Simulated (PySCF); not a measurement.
# C₃H₁₁NOSi₄: what the fields show

Input

```
{"job": {"kind": "nmr", "xc": "PBE0", "basis": "pcSseg-1"}, "charge": 0, "multiplicity": 1}
C     -3.441660    -0.878847    -0.274378
C     -2.608146     0.130401    -0.069983
Si    -0.862903    -0.048502     0.628645
O     -0.662301    -1.456031     1.433088
C     -0.809509     1.357425     1.876922
N     -0.711944     2.238337     2.604177
Si     1.000328    -0.015214    -0.763875
Si     1.856820     2.144314    -0.961575
Si     2.554687    -1.656338    -0.185778
H     -3.179208    -1.892644    -0.012717
H     -4.421085    -0.746966    -0.708496
H     -2.921852     1.124578    -0.364709
H     -1.279373    -1.775385     2.087888
H      0.447317    -0.371881    -2.097847
H      2.119327     2.501480    -2.357136
H      3.135270     2.275590    -0.259242
H      0.957475     3.168210    -0.426998
H      1.998983    -2.755437     0.603248
H      3.638769    -1.066788     0.608144
H      3.183854    -2.265623    -1.362411
```

Run with:

```sh
OMP_NUM_THREADS=1 python probes_run.py task.json out
```

Geometry: GFN2-xTB.

The calculation used PySCF, PBE0/pcSseg-1, SCF density, gas phase, non-relativistic.

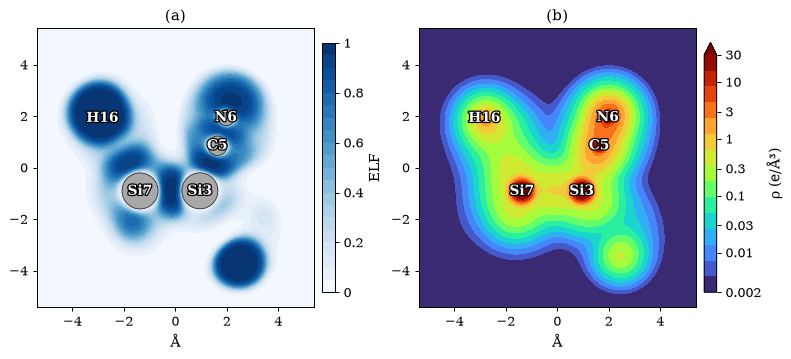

Figure 1. (a) electron localisation function; (b) total electron density on the plane of atoms C5, Si3 and Si7. Grey discs cover the atomic cores in the ELF map.

Read the bonding off the picture.

Answer. Atoms in the plane: Si, C, N and H. C–N (1.15 Å): ρ is about 3.6 e/Å³ halfway; the ELF peaks at about 0.85 between the atoms: a multiple bond. C–Si (1.88 Å): ρ is about 0.87 e/Å³ halfway; the ELF peaks at about 1 between the atoms (a covalent bond). Si–Si (2.33 Å): ρ at the midpoint is about 0.66 e/Å³; the ELF peaks at about 1 between the atoms; a shared electron pair. The ELF also peaks beside N6, away from the bonds: lone-pair regions.

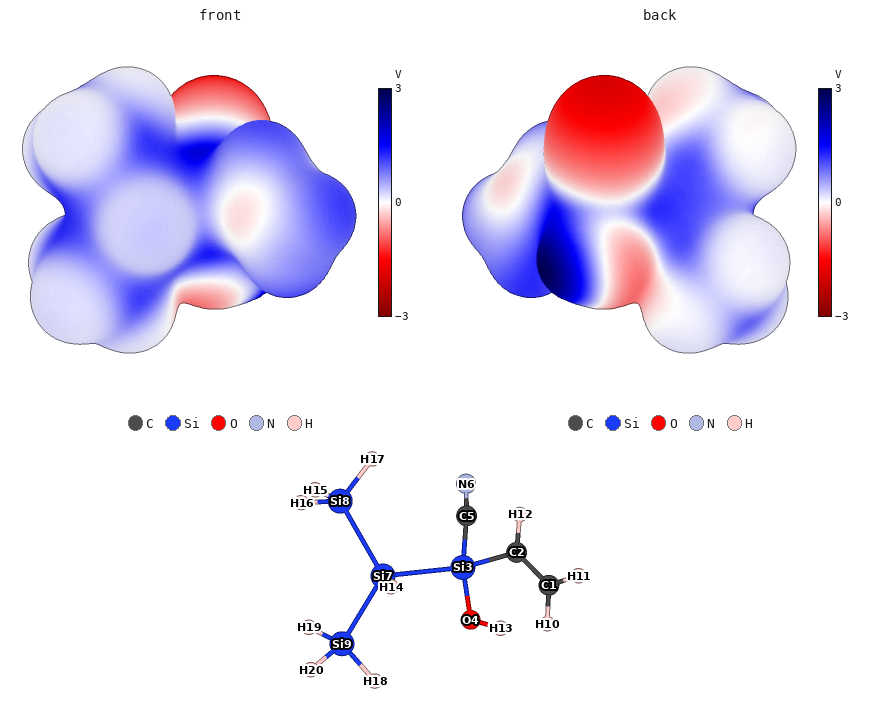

Figure 2. The molecular electrostatic potential painted on the density surface at 0.002 e/bohr³, seen from the front and from behind; the colour scale runs from red (negative) to blue (positive). The bare structure is drawn below in the same view.

Describe the electrostatic potential map.

Answer. The most negative region (about −1.8 V) lies over N6, the most positive (about +2.7 V) over H13. N6 is a likely acceptor of a hydrogen bond.

The PBE0/pcSseg-1 NMR shielding run behind this (20 atoms in its input) took 2.1 min of wall time on one thread of Arm Neoverse N1, with a peak memory of 1.1 GiB. The host was shared with other jobs, which can slow a run.
